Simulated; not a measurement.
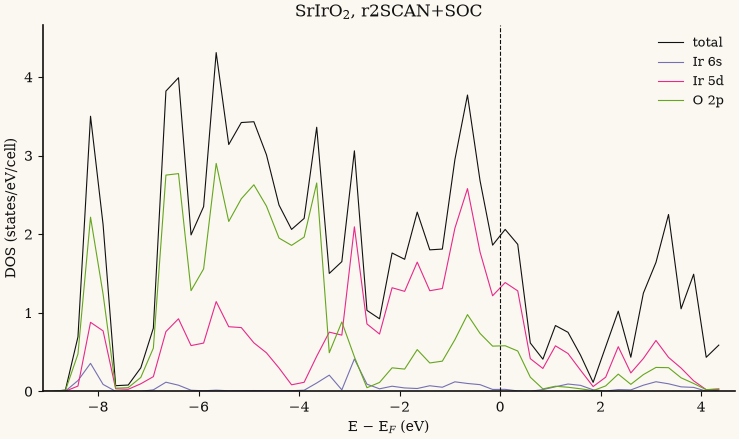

Density of states. Energies are counted from the Fermi level. The partial curves are projected on Löwdin-orthogonalised atomic shells.

Calculation on SrIrO$_{2}$, space group P4/mmm (No. 123), 4 atoms in the cell; a = 4.08 Å, b = 4.08 Å, c = 3.56 Å, α = 90.00°, β = 90.00°, γ = 90.00°.

Method: DFT with r2SCAN, PAW plane waves, spin-orbit coupling, 5×5×5 k mesh.

### What is the density of states at the Fermi level?

It is a metal. The density of states at the Fermi level is about 2 per eV and cell (mean within 0.25 eV), or 0.49 per atom.

### Where is the centre of the Ir 5d band?

Over the range shown, the centre of the Ir 5d weight lies 2.1 eV below the Fermi level, and about 75 % of the shell is filled.

### What carries the states at the Fermi level?

By projected weight, the states within 0.3 eV of the Fermi level are Ir 5d (70 %) and O 2p (30 %).

The run is magnetic, with a net spin moment of 0.6 μB a cell, so time reversal doesn't pair the spinor levels. The structure was built from a prototype or by substitution, so it need not be a known phase. The cell is at −7 GPa in this functional.

Cost: the run behind this (4 atoms in its input) took 50 s of wall time on 2 threads (processor not recorded). The program was a development build.
